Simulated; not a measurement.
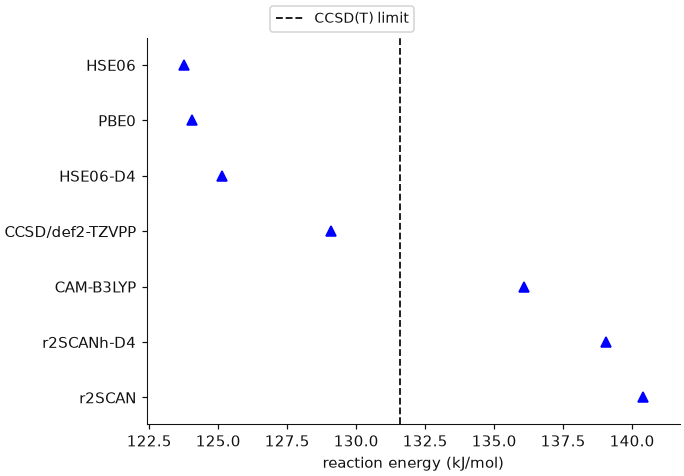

Electronic reaction energy of SiH₃SOF (O[SiH](F)S) + H₂ ([H][H]) → SiH₄SO (O[SiH2]S) + HF (F) (SMILES in brackets) at several levels (functionals in def2-TZVPP unless a basis is named), isolated molecules at PBE0-D4 triple-zeta geometries, minima by their frequencies, no zero-point or thermal terms. The line is frozen-core CCSD(T) at the basis limit (MP2 extrapolated from triple and quadruple zeta, plus CCSD(T) less MP2 in a smaller set). No dispersion term is added to HSE06, PBE0, CAM-B3LYP and r2SCAN. The distance of CCSD/def2-TZVPP to the limit includes basis error.

### Which level comes closest to the line (CCSD(T) limit), and which misses most?

Closest CCSD/def2-TZVPP (129.1 kJ/mol), against 131.6 kJ/mol; farthest r2SCAN (140.4 kJ/mol).

### Give the values.

```tsv
level	kJ/mol	less CCSD(T) limit
HSE06	123.7	−7.8
PBE0	124.1	−7.5
HSE06-D4	125.1	−6.4
CCSD/def2-TZVPP	129.1	−2.5
CAM-B3LYP	136.1	4.5
r2SCANh-D4	139.0	7.5
r2SCAN	140.4	8.8
CCSD(T) limit	131.6	0.0
```
